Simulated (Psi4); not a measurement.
# O3 (ozone): B2PLYP/6-31G(d) (Cholesky decomposition, density fitting for correlation, spherical functions, cholesky tolerance 1e-05, sweep point 7)

Aim: the vertical ionisation energy of O3 (ozone) at B2PLYP/6-31G* (Cholesky decomposition, density fitting for correlation, spherical functions, cholesky tolerance 1e-05, sweep point 7), from 2 runs. Input form: a Python script.

The results are computed with Psi4 1.11.

2 further runs of the same task are left out: 2 set aside as unsound or not needed.

### Step 1. The molecule

The species is O3 (3 atoms), meant as a singlet with charge 0. As SMILES, `O=[O+][O-]`. The coordinates come from a PBE0-D4/def2-TZVP relaxation.

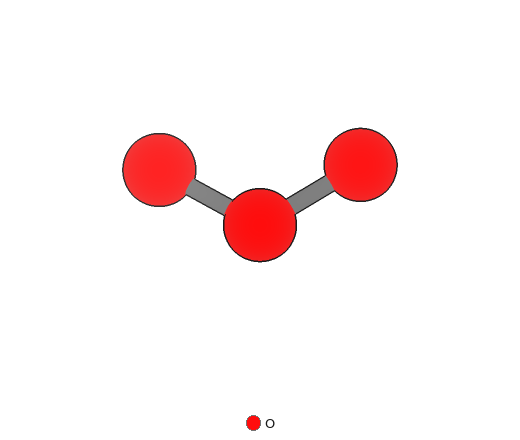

Viewed from a chosen angle; oxygen red.

### Step 2. The energy at B2PLYP/6-31G(d) (Cholesky decomposition, density fitting for correlation, spherical functions, cholesky tolerance 1e-05, sweep point 7)

run.py reads:

```python
import psi4

psi4.set_memory('1600 MB')
psi4.set_num_threads(1)
psi4.core.set_output_file('output.dat', False)

molecule = psi4.geometry("""
0 1
O      1.60381056    -1.01270423     0.77384285
O     -0.43255831    -0.60017702    -0.30122234
O     -1.17125225     1.61288125    -0.47262050
units au
symmetry c1
""")

options = {'basis': '6-31G*', 'reference': 'rks', 'puream': True, 'scf_type': 'cd', 'dft_radial_points': 99, 'dft_spherical_points': 590, 'num_frozen_docc': 3, 'cholesky_tolerance': 1e-05}
psi4.set_options(options)

energy_value, wavefunction = psi4.energy('b2plyp', return_wfn=True)
print(f'b2plyp energy: {energy_value:.10f} Eh')
```

On the command line:

```bash
$ python run.py
```

output.dat:

```text
=> Loading Basis Set <=

    Name: 6-31G*
    Role: ORBITAL
    Keyword: BASIS

         ---------------------------------------------------------
                                   SCF
                              RKS Reference
                        1 Threads,   1525 MiB Core
         ---------------------------------------------------------

  ==> Geometry <==

    Molecular point group: c1
    Full point group: Cs

    Geometry (in Bohr), charge = 0, multiplicity = 1:

       Center              X                  Y                   Z               Mass
    ------------   -----------------  -----------------  -----------------  -----------------
         O            1.778257784094    -1.017059572726    -0.000000000000    15.994914619570
         O           -0.524153215893    -0.602758204655     0.000000000000    15.994914619570
         O           -1.254104568201     1.619817777381    -0.000000000000    15.994914619570

  Running in c1 symmetry.

  Rotational constants: A =      3.93245  B =      0.46614  C =      0.41674 [cm^-1]
  Rotational constants: A = 117891.98521  B =  13974.45958  C =  12493.52543 [MHz]
  Nuclear repulsion =   70.641648351295615

  Charge       = 0
  Multiplicity = 1
  Electrons    = 24
  Nalpha       = 12
  Nbeta        = 12

  ==> Algorithm <==

  SCF Algorithm Type is CD.
  DIIS enabled.
  MOM disabled.
  Fractional occupation disabled.
  Guess Type is SAD.
  Energy threshold   = 1.00e-06
  Density threshold  = 1.00e-06
  Integral threshold = 1.00e-12

  ==> Primary Basis <==

  Basis Set: 6-31G*
    Blend: 6-31G*
    Number of shells: 18
    Number of basis functions: 42
    Number of Cartesian functions: 45
    Spherical Harmonics?: true
    Max angular momentum: 2

  ==> DFT Potential <==

   => LibXC <=

    Version 7.1.2

   => Composite Functional: B2PLYP <=

    B2PLYP Double Hybrid Exchange-Correlation Functional

    Deriv               =              1
    GGA                 =           TRUE
    Meta                =          FALSE

    Exchange Hybrid     =           TRUE
    MP2 Hybrid          =           TRUE

   => Exchange Functionals <=

    0.4700     XC_GGA_X_B88

   => Exact (HF) Exchange <=

    0.5300               HF

   => Correlation Functionals <=

    0.7300     XC_GGA_C_LYP

   => MP2 Correlation <=

    0.2700       MP2

   => LibXC Density Thresholds  <==

    XC_GGA_C_LYP:  1.00E-14
    XC_GGA_X_B88:  1.00E-15

   => Molecular Quadrature <=

    Radial Scheme          =       TREUTLER
    Pruning Scheme         =           NONE
    Nuclear Scheme         =       TREUTLER

    Blocking Scheme        =         OCTREE
    BS radius alpha        =              1
    Pruning alpha          =              1
    Radial Points          =             99
    Spherical Points       =            590
    Total Points           =         161837
    Total Blocks           =           1265
    Max Points             =            256
    Max Functions          =             42
    Weights Tolerance      =       1.00E-15

  ==> Integral Setup <==

  ==> CDJK: Cholesky-decomposed J/K Matrices <==

    J tasked:                     Yes
    K tasked:                     Yes
    wK tasked:                     No
    Integrals threads:              1
    Memory [MiB]:                 957
    Algorithm:                   Core
    Integral Cache:              NONE
    Schwarz Cutoff:             1E-12
    Cholesky tolerance:      1.00E-05
    No. Cholesky vectors:         261

  Cached 100.0% of DFT collocation blocks in 0.182 [GiB].

  Minimum eigenvalue in the overlap matrix is 8.5303393066E-03.
  Reciprocal condition number of the overlap matrix is 2.4666927831E-03.
    Using symmetric orthogonalization.

  ==> Pre-Iterations <==

  SCF Guess: Superposition of Atomic Densities via on-the-fly atomic UHF (no occupation information).

   -------------------------
    Irrep   Nso     Nmo
   -------------------------
     A         42      42
   -------------------------
    Total      42      42
   -------------------------

  ==> Iterations <==

                        Total Energy        Delta E     RMS |[F,P]|

   @RKS iter SAD:  -224.66078717058735   -2.24661e+02   0.00000e+00
   @RKS iter   1:  -224.87364539277121   -2.12858e-01   1.50629e-02 ADIIS/DIIS
   @RKS iter   2:  -224.73137733879457    1.42268e-01   2.20095e-02 ADIIS/DIIS
   @RKS iter   3:  -225.01508198529402   -2.83705e-01   8.07664e-04 ADIIS/DIIS
   @RKS iter   4:  -225.01552750224423   -4.45517e-04   1.52212e-04 ADIIS/DIIS
   @RKS iter   5:  -225.01555203798461   -2.45357e-05   2.51645e-05 DIIS
   @RKS iter   6:  -225.01555307777957   -1.03979e-06   1.07881e-05 DIIS
   @RKS iter   7:  -225.01555313946167   -6.16821e-08   9.78668e-06 DIIS
   @RKS iter   8:  -225.01555320501140   -6.55497e-08   2.95148e-06 DIIS
   @RKS iter   9:  -225.01555321420472   -9.19331e-09   5.84530e-07 DIIS
  Energy and wave function converged.

  ==> Post-Iterations <==

   Electrons on quadrature grid:
      Ntotal   =   24.0000001295 ; deviation = 1.295e-07

    Orbital Energies [Eh]
    ---------------------

    Doubly Occupied:

       1A    -20.065370     2A    -19.866471     3A    -19.866376
       4A     -1.556947     5A     -1.255816     6A     -0.897971
       7A     -0.700984     8A     -0.694778     9A     -0.681120
      10A     -0.433123    11A     -0.417438    12A     -0.413385

    Virtual:

      13A     -0.114252    14A      0.209095    15A      0.305804
      16A      0.785842    17A      0.864231    18A      0.866982
      19A      0.888524    20A      0.956720    21A      0.960742
      22A      1.005473    23A      1.040539    24A      1.047726
      25A      1.100966    26A      1.460237    27A      1.463808
      28A      1.481807    29A      1.523710    30A      1.543428
      31A      1.884574    32A      1.884618    33A      1.923571
      34A      1.963982    35A      2.186937    36A      2.457374
      37A      2.555112    38A      2.640719    39A      2.721056
      40A      2.761054    41A      2.981109    42A      3.069308

    Final Occupation by Irrep:
              A
    DOCC [    12 ]
    NA   [    12 ]
    NB   [    12 ]

  @RKS Final Energy:  -225.01555321420472

   => Energetics <=

    Nuclear Repulsion Energy =             70.6416483512956148
    One-Electron Energy =                -448.8154832722633500
    Two-Electron Energy =                 165.3876443193394437
    DFT Exchange-Correlation Energy =     -12.2293626125764234
    Empirical Dispersion Energy =           0.0000000000000000
    VV10 Nonlocal Energy =                  0.0000000000000000
    Total Energy =                       -225.0155532142047150

Computation Completed

Properties will be evaluated at   0.000000,   0.000000,   0.000000 [a0]

Properties computed using the SCF density matrix

 Multipole Moments:

 ------------------------------------------------------------------------------------
     Multipole            Electronic (a.u.)      Nuclear  (a.u.)        Total (a.u.)
 ------------------------------------------------------------------------------------

 L = 1.  Multiply by 2.5417464519 to convert [e a0] to [Debye]
 Dipole X            :         -0.1793423            0.0000000           -0.1793423
 Dipole Y            :         -0.2062208            0.0000000           -0.2062208
 Dipole Z            :         -0.0000000            0.0000000           -0.0000000
 Magnitude           :                                                    0.2732959

 ------------------------------------------------------------------------------------

	total time  =          2 seconds =       0.03 minutes

   => Loading Basis Set <=

    Name: (6-31G* AUX)
    Role: RIFIT
    Keyword: DF_BASIS_MP2

	 --------------------------------------------------------
	                          DF-MP2
	      2nd-Order Density-Fitted Moller-Plesset Theory
	              RMP2 Wavefunction,   1 Threads

	 --------------------------------------------------------

   => Auxiliary Basis Set <=

  Basis Set: (6-31G* AUX)
    Blend: CC-PVDZ-RI
    Number of shells: 54
    Number of basis functions: 168
    Number of Cartesian functions: 198
    Spherical Harmonics?: true
    Max angular momentum: 3

	 --------------------------------------------------------
	                 NBF =    42, NAUX =   168
	 --------------------------------------------------------
	   CLASS    FOCC     OCC    AOCC    AVIR     VIR    FVIR
	   PAIRS       3      12       9      30      30       0
	 --------------------------------------------------------

	-----------------------------------------------------------
	 ==================> DF-MP2 Energies <====================
	-----------------------------------------------------------
	 Reference Energy          =    -225.0155532142047150 [Eh]
	 Singles Energy            =      -0.0000000000000000 [Eh]
	 Same-Spin Energy          =      -0.2149735676464185 [Eh]
	 Opposite-Spin Energy      =      -0.5542056353413360 [Eh]
	 Correlation Energy        =      -0.7691792029877546 [Eh]
	 Total Energy              =    -225.7847324171924583 [Eh]
	-----------------------------------------------------------
	 ================> DF-SCS-MP2 Energies <==================
	-----------------------------------------------------------
	 SCS Same-Spin Scale       =       0.3333333333333333 [-]
	 SCS Opposite-Spin Scale   =       1.2000000000000000 [-]
	 SCS Same-Spin Energy      =      -0.0716578558821395 [Eh]
	 SCS Opposite-Spin Energy  =      -0.6650467624096033 [Eh]
	 SCS Correlation Energy    =      -0.7367046182917427 [Eh]
	 SCS Total Energy          =    -225.7522578324964684 [Eh]
	-----------------------------------------------------------

    B2PLYP Energy Summary
    ---------------------
    DFT Reference Energy                  =  -225.0155532142047150
    Scaled MP2 Correlation                =    -0.2076783848066937
    @Final double-hybrid DFT total energy =  -225.2232315990113989

	total time  =          0 seconds =       0.00 minutes
```

Standard output:

```text
b2plyp energy: -225.2232315990 Eh
```

Run time: 2.6 s. Hardware: 1 thread of Intel Xeon 6975P-C (Granite Rapids), shared host; peak memory 0.4 GiB.

(Part 1 of 2 ends here.)
